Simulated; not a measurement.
**Random rock-salt alloy of TiC and TiN: a scan of the volume by script**

The script changes the volume step by step and solves each geometry.

Main program and level: unnamed code; Kohn-Sham DFT, LDA, PAW set soft_1, plane waves.

### 1. Starting point

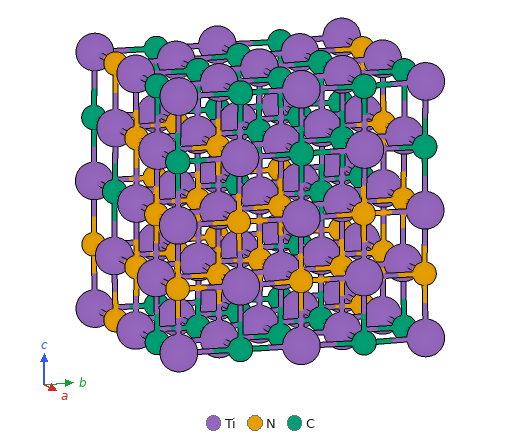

The cell as given, slightly off an axis (titanium purple, nitrogen orange, carbon teal). Some periodic images of atoms are drawn too.

The cell holds 64 atoms: 32 Ti, 16 N and 16 C. Cell: a = 8.570 Å, b = 8.570 Å, c = 8.570 Å, α = 90.0°, β = 90.0°, γ = 90.0°. Rock-salt TiC, 2 x 2 x 2 conventional cells, 16 of 32 C sites given to N at random (x = 0.500), lattice by Vegard's rule (a = 4.285 A); displaced by a Gaussian of 0.02 A.

### 2. Running it

ASE makes the structure inside the script; the seeds are typed, so the same atoms come back each time. The 2×2×2 mesh is chosen so that along the periodic directions points times cell width come to 17.1 Å or more. A smearing of 0.025 eV is typed, narrow for a metal. The PAW files are read from a folder beside the script (unnamed code's set soft_1), and the density starts from superposed atoms. These files were made with PBE and serve the other functionals as an approximation. The atoms are relaxed first, so that the scan starts at or near a minimum at this cell. No cutoff is typed, so the potentials' recommended one is used (420 eV). The cell is scaled with the atoms at fixed fractional positions, and a Birch–Murnaghan curve is fitted.

File curve.py:

```python
import time
import warnings
import numpy as np
from ase.build import bulk
from ase.eos import EquationOfState
from ase.units import GPa
import dft as az

warnings.simplefilter("ignore", az.DeckWarning)
u = bulk('TiC', 'rocksalt', a=4.285, cubic=True)
atoms = u.repeat([2, 2, 2])
rng = np.random.default_rng(134)
sites = rng.permutation([a.index for a in atoms if a.symbol == 'C'])
new = ['N'] * 16
for k, e in zip(sites, new): atoms[k].symbol = e
atoms.rattle(0.02, seed=134)
atoms.wrap()
print("formula", atoms.get_chemical_formula(mode="reduce") if len(atoms) < 20 else atoms.get_chemical_formula())
print("cell (A, deg)", np.round(atoms.cell.cellpar(), 3))

def setup(atoms):
    return (
        az.Crystal.from_ase(atoms)
        .calculation()
        .functional("lda")
        .pseudopotentials("paw", paw={"folder": "./paw"}, xc_functional="pbe")
        .kpoints(2, 2, 2)
        .occupations("gaussian", width=0.025)
    )

def gap_of(report):
    e = np.concatenate(report["eigenvalues_ev"]); f = np.concatenate(report["occupations"])
    f = f / f.max()  # a half-filled level counts on both sides, so the gap is then zero
    return e[f > 0.3].max(), e[f < 0.7].min()

def relaxed(atoms):
    steps = []
    calc = setup(atoms).relax(force_tolerance=0.03, max_steps=70).forces()
    keep = lambda event: steps.append(event["data"]) if event["event"] == "relax_step" and event["data"].get("accepted", True) else None
    try:
        az.Session.from_yaml(calc.to_yaml()).plan(threads=4).execute(on_event=keep)
    except az.NonConvergedError as error:
        print("relaxation stopped at the step limit:", str(error).split(". ")[0])
    final = atoms.copy()
    final.set_cell(steps[-1].get("cell_ang", atoms.cell))
    final.positions = steps[-1]["positions_ang"]
    print(f"{len(steps)} steps, energy change {steps[-1]['lagrangian_ev'] - steps[0]['lagrangian_ev']:+.3f} eV, largest force component {steps[-1]['allowed_force_max_ev_ang']:.3f} eV/A", flush=True)
    return final

start = time.time()
start_cell = relaxed(atoms)
start_cell.set_constraint()
print(f"relaxed first, in {time.time() - start:.0f} s")

rows = []
for x in [0.91, 0.94, 0.97, 1, 1.03, 1.06, 1.09]:
    a = start_cell.copy()
    a.set_cell(a.cell[:] * x ** (1 / 3), scale_atoms=True)
    try:
        r = setup(a).forces().stress().band_table().run(threads=4).report
    except az.DftError as error:
        print(x, 'failed:', str(error)[:110])
        continue
    print(x, f"F = {r['free_energy_ev']:.4f} eV after {r['n_iterations']} iterations", flush=True)
    homo, lumo = gap_of(r)
    rows.append((x, r['free_energy_ev'], np.sqrt(np.mean(np.square(r['forces_ev_ang']))), max(lumo - homo, 0), np.trace(r['stress_gpa']) / 3))
low = min(e for _, e, *_ in rows)
print("      V/V0  E - Emin (meV/atom)  rms force (eV/A)  gap (eV)  P (GPa)")
for x, e, f, gap, p in rows:
    print(f"{x:10.3f} {1000 * (e - low) / len(atoms):20.2f} {f:17.3f} {gap:9.3f} {p:8.2f}")
eos = EquationOfState([x * atoms.get_volume() for x, *_ in rows], [e for _, e, *_ in rows], "birchmurnaghan")
v0, e0, b0 = eos.fit()
print(f"fit with the ions carried along unrelaxed: V0 = {v0 / len(atoms):.3f} A^3/atom ({v0 / atoms.get_volume():.3f} of the start), B0 = {b0 / GPa:.1f} GPa")
```

Launch:

```console
$ python curve.py
```

The log of the run:

```text
formula C16N16Ti32
cell (A, deg) [ 8.57  8.57  8.57 90.   90.   90.  ]
9 steps, energy change -0.780 eV, largest force component 0.025 eV/A
relaxed first, in 369 s
0.91 F = -88373.2429 eV after 12 iterations
0.94 F = -88374.4185 eV after 12 iterations
0.97 F = -88374.3943 eV after 12 iterations
1 F = -88373.3439 eV after 12 iterations
1.03 F = -88371.4176 eV after 12 iterations
1.06 F = -88368.7496 eV after 12 iterations
1.09 F = -88365.4508 eV after 12 iterations
      V/V0  E - Emin (meV/atom)  rms force (eV/A)  gap (eV)  P (GPa)
     0.910                18.37             0.075     0.026    15.68
     0.940                 0.00             0.048     0.030     4.62
     0.970                 0.38             0.024     0.032    -4.80
     1.000                16.79             0.008     0.033   -12.83
     1.030                46.89             0.022     0.033   -19.66
     1.060                88.58             0.040     0.033   -25.46
     1.090               140.12             0.057     0.033   -30.38
fit with the ions carried along unrelaxed: V0 = 9.383 A^3/atom (0.954 of the start), B0 = 300.6 GPa
```

The job ended after 14 min (4 threads of Arm Neoverse V1, shared host; peak memory 5 GiB; 55 min of CPU time).

### 3. Analysis

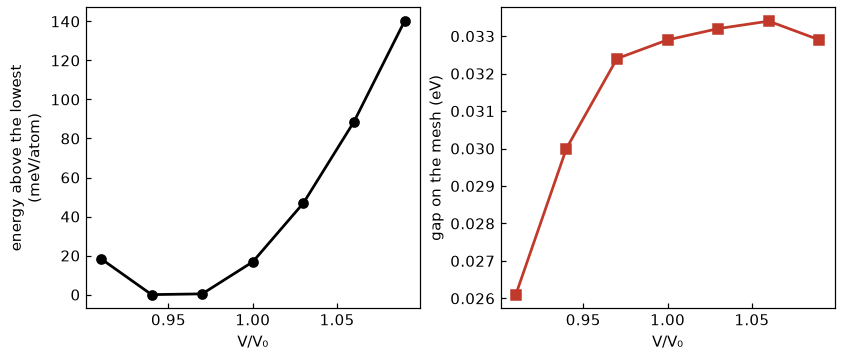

Energy and gap along the scan.

### 4. Summary of results

```
lowest point of the scan            : 0.94 times the starting volume
energy range                        : 140 meV/atom
fitted volume                       : 9.383 Å³/atom
fitted bulk modulus, ions unrelaxed : 300.6 GPa
```

What this shows: The lowest of the points computed is at 0.94 times the starting volume; the scan spans 140 meV/atom. With the ions carried along unrelaxed the modulus tends to lie above the relaxed one. Bands overlap or touch in every run, so the cell is a metal at this level and any non-zero gap printed is a spacing between sampled levels. A metal needs a dense mesh, and this one wasn't tested.

[Logs are printed without paths, hosts, clocks, repeated set-up lines and the standing remarks that a program may print on its own settings, such as how far it seeks lower states.]

[Hosts, paths, dates, database ids (printed as entryN), source tags and the programs' standing remarks are cut or masked in the printed files.]

[Scripts of this kind were picked in part by their result: those with far moves, changed bonds, near-zero gaps or large misses at database cells are mostly left out.]
